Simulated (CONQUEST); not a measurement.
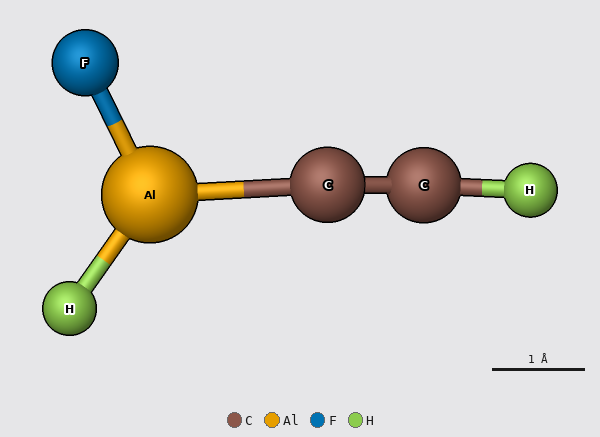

*The input geometry (ball-and-stick view of the molecule without its box, seen on its broad side). An atom can appear more than once, as a periodic image.*

**AlH$_{2}$C$_{2}$F: molecular dynamics (part 1 of 3)**

The run: molecular dynamics of AlH$_{2}$C$_{2}$F (6 atoms in the cell). Method and program: Kohn-Sham DFT of a periodic cell, OLYP, PseudoDojo NC PBE, no spin polarisation (CONQUEST 1.3).

It belongs to a series of runs on one base structure; here: atoms moved at random by about 0.15 A.

**Log**
```
Simulation cell dimensions:    12.0000 A  x    12.0000 A  x    14.0000 A

      Atomic coordinates (A )
         Atom         X         Y         Z  Species
            1   10.0035   10.2920   10.6025        1
            2   10.4307   10.7750   12.6054        1
            3   12.4381   11.2617   15.6358        2
            4   11.7586    9.1932   17.8207        3
            5    8.8452   10.2150    8.7304        4
            6   13.9621   13.5705   16.4067        4

         Monkhorst-Pack mesh:   1 x   1 x   1 gamma-centred
        This calculation includes non-local pseudopotentials,
         with a maximum core radius of      8.23709393

    Job title: AlH2C2F
    Job to be run: NVE MD run for    15 steps
      Initial ion temperature:   300.000K

    Ground state search:
      Support functions represented with PAO basis
      1:1 PAO to SF mapping
      Non-spin-polarised electrons
      Solving for the K matrix using diagonalisation
      Using Fermi-Dirac smearing

    Integration grid size:     80 x   80 x   96

    Integration grid spacing:  0.150 A  x 0.150 A  x 0.146 A

    Number of species:  4
    --------------------------------------------------------
    |   #  mass (au)  Charge (e)  SF Rad (A )  NSF  Label  |
    --------------------------------------------------------
    |   1     12.010       4.000        3.600    8  C      |
    |   2     26.980       3.000        4.650    8  Al     |
    |   3     19.000       7.000        2.550    8  F      |
    |   4      1.010       1.000        3.750    2  H      |
    --------------------------------------------------------
          SCF tolerance:                 0.00001000
          SCF iterations:               100

    LibXC version:  6. 2. 2
    Using the GGA functional Handy & Cohen OPTX 01
    Using the GGA functional Lee, Yang & Parr
    Minimum blocs/proc is     9600. Maximum blocs/proc is     9600
    set_atom_dens: In set_atomic_density, electrons :      20.000000000000

    Screened ion int: energy:     -29.513068655670 Ha

    md_run: starting MD run with     15 steps
    init_md: MD ensemble is nve
    init_vel: initial kinetic energy is     300.000 K
    init_thermo: starting
    init_thermo: Thermostat type: none
    init_thermo: Extended system: F
    init_baro:Barostat type:   none
    init_baro:Extended system: F
          Harris-Foulkes Energy            :       -40.272974680352000 Ha
          Harris-Foulkes Energy            :       -40.080901024877171 Ha
          Harris-Foulkes Energy            :       -40.073191724924001 Ha
          Harris-Foulkes Energy            :       -40.071856304443109 Ha
          Harris-Foulkes Energy            :       -40.071386414439147 Ha
          Harris-Foulkes Energy            :       -40.071323737942102 Ha
          Harris-Foulkes Energy            :       -40.071320626965033 Ha
          Harris-Foulkes Energy            :       -40.071320478584454 Ha
      PulayMixSC: Reached SCF tolerance of  0.46735E-05 after      8 iterations
      | Number of electrons      =        20.000026
      |* Harris-Foulkes energy   =       -40.071320478584454 Ha
      |* DFT total energy        =       -40.071320467632148 Ha

      force: Maximum force :        0.69917982(Ha/A ) on atom         1 in z direction
      force: Force Residual:        0.41384662 Ha/A
      get_E_and_F: Change in energy during last step of electronic optimisation:  0.14838E-06

    MD step:      0 KE:         0.00855027 Ha IntEnergy:         -40.07132048 Ha TotalEnergy:         -40.06277021 Ha
    Ionic temperature       :    300.00000000 K
    write_md_data: starting

    md_run: iteration     1
    integrate_pt: first call
    update_pos_and_box: starting

    Screened ion int: energy:     -29.519208376479 Ha

          Harris-Foulkes Energy            :       -40.073236691083153 Ha
          Harris-Foulkes Energy            :       -40.073234246525082 Ha
          Harris-Foulkes Energy            :       -40.073233419156928 Ha
          Harris-Foulkes Energy            :       -40.073233350648160 Ha
      PulayMixSC: Reached SCF tolerance of  0.84660E-05 after      4 iterations
      | Number of electrons      =        20.000021
      |* Harris-Foulkes energy   =       -40.073233350648160 Ha
      |* DFT total energy        =       -40.073233229799939 Ha

      force: Maximum force :        0.68424531(Ha/A ) on atom         1 in z direction
      force: Force Residual:        0.40560093 Ha/A
      get_E_and_F: Change in energy during last step of electronic optimisation:  0.68509E-07
    integrate_pt: second call

    MD step:      1 KE:         0.01042831 Ha IntEnergy:         -40.07323335 Ha TotalEnergy:         -40.06280504 Ha
    Ionic temperature       :    365.89426018 K
    Maximum force:               0.68424531 Ha/A
    Force Residual:              0.40560093 Ha/A
    Energy change:              -0.00191287 Ha
    Conserved quantity H'   :    -40.06280504 Ha
    Components of conserved quantity
    Kinetic energy          :      0.01042831 Ha
    Potential energy        :    -40.07323335 Ha

      Simulation cell dimensions:    12.0000 A  x    12.0000 A  x    14.0000 A

      Atomic coordinates (A )
         Atom         X         Y         Z  Species
            1   10.0027   10.2893   10.5992        1
            2   10.4273   10.7637   12.6085        1
            3   12.4409   11.2651   15.6371        2
            4   11.7558    9.1972   17.8187        3
            5    8.8447   10.2154    8.7355        4
            6   13.9921   13.5733   16.3995        4
    get_T_and_KE: KE:     0.010419 Ha
    get_T_and_KE: T:    365.575283 K
    get_P_and_stress:  P:     0.015022 GPa
    get_P_and_stress: PV:     0.000000 Ha
    write_md_data: starting

    md_run: iteration     2
    integrate_pt: first call
    update_pos_and_box: starting

    Screened ion int: energy:     -29.543599173098 Ha

          Harris-Foulkes Energy            :       -40.080672705623208 Ha
          Harris-Foulkes Energy            :       -40.080651974837053 Ha
          Harris-Foulkes Energy            :       -40.080636017853145 Ha
          Harris-Foulkes Energy            :       -40.080635100096693 Ha
          Harris-Foulkes Energy            :       -40.080634875190171 Ha
      PulayMixSC: Reached SCF tolerance of  0.57440E-05 after      5 iterations
      | Number of electrons      =        20.000023
      |* Harris-Foulkes energy   =       -40.080634875190171 Ha
      |* DFT total energy        =       -40.080634864315101 Ha

      force: Maximum force :        0.61081380(Ha/A ) on atom         1 in z direction
      force: Force Residual:        0.36353308 Ha/A
      get_E_and_F: Change in energy during last step of electronic optimisation:  0.22491E-06
    integrate_pt: second call

    MD step:      2 KE:         0.01767035 Ha IntEnergy:         -40.08063488 Ha TotalEnergy:         -40.06296452 Ha
    Ionic temperature       :    619.99305697 K
    Maximum force:               0.61081380 Ha/A
    Force Residual:              0.36353308 Ha/A
    Energy change:              -0.00740152 Ha
    Conserved quantity H'   :    -40.06296452 Ha
    Components of conserved quantity
    Kinetic energy          :      0.01767035 Ha
    Potential energy        :    -40.08063488 Ha

      Simulation cell dimensions:    12.0000 A  x    12.0000 A  x    14.0000 A

      Atomic coordinates (A )
         Atom         X         Y         Z  Species
            1    9.9993   10.2853   10.5891        1
            2   10.4258   10.7537   12.6180        1
            3   12.4435   11.2686   15.6383        2
            4   11.7531    9.2013   17.8168        3
            5    8.8524   10.2143    8.7495        4
            6   14.0250   13.5785   16.3925        4
    get_T_and_KE: KE:     0.017661 Ha
    get_T_and_KE: T:    619.676003 K
    get_P_and_stress:  P:     0.025463 GPa
    get_P_and_stress: PV:     0.000000 Ha
    write_md_data: starting

    md_run: iteration     3
    integrate_pt: first call
    update_pos_and_box: starting

    Screened ion int: energy:     -29.581185545766 Ha

          Harris-Foulkes Energy            :       -40.091266802478074 Ha
          Harris-Foulkes Energy            :       -40.091210432668795 Ha
          Harris-Foulkes Energy            :       -40.091171674068292 Ha
          Harris-Foulkes Energy            :       -40.091169122417604 Ha
          Harris-Foulkes Energy            :       -40.091168395751588 Ha
      PulayMixSC: Reached SCF tolerance of  0.96616E-05 after      5 iterations
      | Number of electrons      =        20.000023
      |* Harris-Foulkes energy   =       -40.091168395751588 Ha
      |* DFT total energy        =       -40.091168365006304 Ha

      force: Maximum force :        0.48982012(Ha/A ) on atom         1 in z direction
      force: Force Residual:        0.29526657 Ha/A
      get_E_and_F: Change in energy during last step of electronic optimisation:  0.72667E-06
    integrate_pt: second call

    MD step:      3 KE:         0.02799011 Ha IntEnergy:         -40.09116840 Ha TotalEnergy:         -40.06317828 Ha
    Ionic temperature       :    982.07867599 K
    Maximum force:               0.48982012 Ha/A
    Force Residual:              0.29526657 Ha/A
    Energy change:              -0.01053352 Ha
    Conserved quantity H'   :    -40.06317828 Ha
    Components of conserved quantity
    Kinetic energy          :      0.02799011 Ha
    Potential energy        :    -40.09116840 Ha

      Simulation cell dimensions:    12.0000 A  x    12.0000 A  x    14.0000 A

      Atomic coordinates (A )
         Atom         X         Y         Z  Species
            1    9.9938   10.2800   10.5727        1
            2   10.4260   10.7448   12.6333        1
            3   12.4459   11.2721   15.6392        2
            4   11.7506    9.2053   17.8151        3
            5    8.8674   10.2118    8.7710        4
            6   14.0603   13.5857   16.3858        4
    get_T_and_KE: KE:     0.027981 Ha
    get_T_and_KE: T:    981.760027 K
    get_P_and_stress:  P:     0.040341 GPa
    get_P_and_stress: PV:     0.000000 Ha
    write_md_data: starting

    md_run: iteration     4
    integrate_pt: first call
    update_pos_and_box: starting

    Screened ion int: energy:     -29.624966164711 Ha

          Harris-Foulkes Energy            :       -40.101764673201387 Ha
          Harris-Foulkes Energy            :       -40.101671820438554 Ha
          Harris-Foulkes Energy            :       -40.101593978624123 Ha
          Harris-Foulkes Energy            :       -40.101589361330383 Ha
          Harris-Foulkes Energy            :       -40.101587915401815 Ha
          Harris-Foulkes Energy            :       -40.101587896172234 Ha
      PulayMixSC: Reached SCF tolerance of  0.33085E-05 after      6 iterations
      | Number of electrons      =        20.000026
      |* Harris-Foulkes energy   =       -40.101587896172234 Ha
      |* DFT total energy        =       -40.101587894724005 Ha

      force: Maximum force :        0.33678312(Ha/A ) on atom         1 in z direction
      force: Force Residual:        0.21135163 Ha/A
      get_E_and_F: Change in energy during last step of electronic optimisation:  0.19230E-07
    integrate_pt: second call

    MD step:      4 KE:         0.03821299 Ha IntEnergy:         -40.10158790 Ha TotalEnergy:         -40.06337490 Ha
    Ionic temperature       :   1340.76499436 K
    Maximum force:               0.33678312 Ha/A
    Force Residual:              0.21135163 Ha/A
    Energy change:              -0.01041950 Ha
    Conserved quantity H'   :    -40.06337490 Ha
    Components of conserved quantity
    Kinetic energy          :      0.03821299 Ha
    Potential energy        :    -40.10158790 Ha

      Simulation cell dimensions:    12.0000 A  x    12.0000 A  x    14.0000 A

      Atomic coordinates (A )
         Atom         X         Y         Z  Species
            1    9.9863   10.2737   10.5515        1
            2   10.4276   10.7367   12.6533        1
            3   12.4481   11.2758   15.6399        2
            4   11.7484    9.2092   17.8134        3
            5    8.8881   10.2079    8.7977        4
            6   14.0976   13.5942   16.3791        4
    get_T_and_KE: KE:     0.038204 Ha
    get_T_and_KE: T:   1340.445881 K
    get_P_and_stress:  P:     0.055079 GPa
    get_P_and_stress: PV:     0.000000 Ha
    write_md_data: starting

    md_run: iteration     5
    integrate_pt: first call
    update_pos_and_box: starting

    Screened ion int: energy:     -29.668577765133 Ha

          Harris-Foulkes Energy            :       -40.109160294598006 Ha
          Harris-Foulkes Energy            :       -40.109046257134381 Ha
          Harris-Foulkes Energy            :       -40.108922503788747 Ha
          Harris-Foulkes Energy            :       -40.108915933266211 Ha
          Harris-Foulkes Energy            :       -40.108913669012829 Ha
          Harris-Foulkes Energy            :       -40.108913643298230 Ha
      PulayMixSC: Reached SCF tolerance of  0.40634E-05 after      6 iterations
      | Number of electrons      =        20.000029
      |* Harris-Foulkes energy   =       -40.108913643298230 Ha
      |* DFT total energy        =       -40.108913641710132 Ha

      force: Maximum force :        0.18684643(Ha/A ) on atom         2 in z direction
      force: Force Residual:        0.12559059 Ha/A
      get_E_and_F: Change in energy during last step of electronic optimisation:  0.25715E-07
    integrate_pt: second call

    MD step:      5 KE:         0.04542267 Ha IntEnergy:         -40.10891364 Ha TotalEnergy:         -40.06349098 Ha
    Ionic temperature       :   1593.72816879 K
    Maximum force:               0.18684643 Ha/A
    Force Residual:              0.12559059 Ha/A
    Energy change:              -0.00732575 Ha
    Conserved quantity H'   :    -40.06349098 Ha
    Components of conserved quantity
    Kinetic energy          :      0.04542267 Ha
    Potential energy        :    -40.10891364 Ha

      Simulation cell dimensions:    12.0000 A  x    12.0000 A  x    14.0000 A

      Atomic coordinates (A )
         Atom         X         Y         Z  Species
            1    9.9773   10.2668   10.5270        1
            2   10.4303   10.7291   12.6768        1
            3   12.4501   11.2796   15.6405        2
            4   11.7464    9.2129   17.8119        3
            5    8.9123   10.2023    8.8258        4
            6   14.1363   13.6035   16.3722        4
    get_T_and_KE: KE:     0.045414 Ha
    get_T_and_KE: T:   1593.410739 K
    get_P_and_stress:  P:     0.065473 GPa
    get_P_and_stress: PV:     0.000000 Ha
    write_md_data: starting

    md_run: iteration     6
    integrate_pt: first call
    update_pos_and_box: starting

    Screened ion int: energy:     -29.708691059143 Ha

          Harris-Foulkes Energy            :       -40.111719494919420 Ha
          Harris-Foulkes Energy            :       -40.111597526284882 Ha
          Harris-Foulkes Energy            :       -40.111448608275268 Ha
          Harris-Foulkes Energy            :       -40.111440576040962 Ha
          Harris-Foulkes Energy            :       -40.111437393190364 Ha
          Harris-Foulkes Energy            :       -40.111437366271673 Ha
      PulayMixSC: Reached SCF tolerance of  0.45154E-05 after      6 iterations
      | Number of electrons      =        20.000030
      |* Harris-Foulkes energy   =       -40.111437366271673 Ha
      |* DFT total energy        =       -40.111437364614225 Ha

      force: Maximum force :        0.07987795(Ha/A ) on atom         4 in x direction
      force: Force Residual:        0.07168278 Ha/A
      get_E_and_F: Change in energy during last step of electronic optimisation:  0.26919E-07
    integrate_pt: second call

    MD step:      6 KE:         0.04795195 Ha IntEnergy:         -40.11143737 Ha TotalEnergy:         -40.06348541 Ha
    Ionic temperature       :   1682.47236759 K
    Maximum force:               0.07987795 Ha/A
    Force Residual:              0.07168278 Ha/A
    Energy change:              -0.00252372 Ha
    Conserved quantity H'   :    -40.06348541 Ha
    Components of conserved quantity
    Kinetic energy          :      0.04795195 Ha
    Potential energy        :    -40.11143737 Ha

      Simulation cell dimensions:    12.0000 A  x    12.0000 A  x    14.0000 A

      Atomic coordinates (A )
         Atom         X         Y         Z  Species
            1    9.9674   10.2596   10.5009        1
            2   10.4338   10.7219   12.7024        1
            3   12.4519   11.2837   15.6408        2
            4   11.7448    9.2165   17.8104        3
            5    8.9366   10.1950    8.8503        4
            6   14.1759   13.6129   16.3649        4
    get_T_and_KE: KE:     0.047943 Ha
    get_T_and_KE: T:   1682.159207 K
    get_P_and_stress:  P:     0.069120 GPa
    get_P_and_stress: PV:     0.000000 Ha
    write_md_data: starting

    md_run: iteration     7
    integrate_pt: first call
    update_pos_and_box: starting

    Screened ion int: energy:     -29.746351264102 Ha
```

Time and hardware: the OLYP dynamics run behind this needed 3.7 min on one thread of Intel Xeon Platinum 8259CL (Skylake/Cascade Lake). Launch command: `OMP_NUM_THREADS=1 Conquest`. The host was shared with other jobs.
